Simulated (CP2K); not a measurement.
# The C K edge of cyclopentenone in the gas phase

The C K edge of one free molecule of cyclopentenone (C₅H₆O), computed by linear-response time-dependent DFT in CP2K (PBE with 45 % exact exchange, aug-cc-pVDZ basis) at a relaxed geometry; the core level is corrected by the GW2X method. Each line is drawn as a Gaussian of 0.5 eV full width. Dashed lines mark the ionisation thresholds.

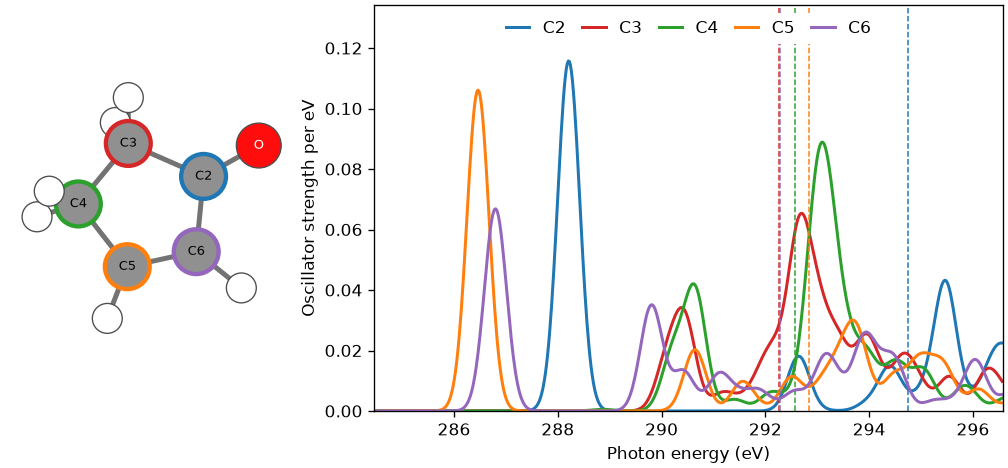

The first maxima lie at 286.5 eV for C5 (bonded to two C and H), 286.8 eV for C6 (bonded to two C and H), 288.2 eV for C2 (bonded to two C and O), 290.4 eV for C3 (bonded to two C and two H) and 290.6 eV for C4 (bonded to two C and two H). The level of C2 is the deepest: its ionisation energy, 294.7 eV, exceeds that of C3 by 2.5 eV. C 1s lines computed in this way lie anywhere from about right to 2.5 eV too high, depending on the molecule; vibrations are left out. Past the threshold the finite basis replaces the continuum by separate lines, which shouldn't be read one by one.

The run (CP2K, core-level spectrum, PBEh(45%), all-electron, C5H6O, 12 atoms, basis aug-cc-pVDZ) took 41 s on 2 threads of Arm Neoverse V2, shared host.
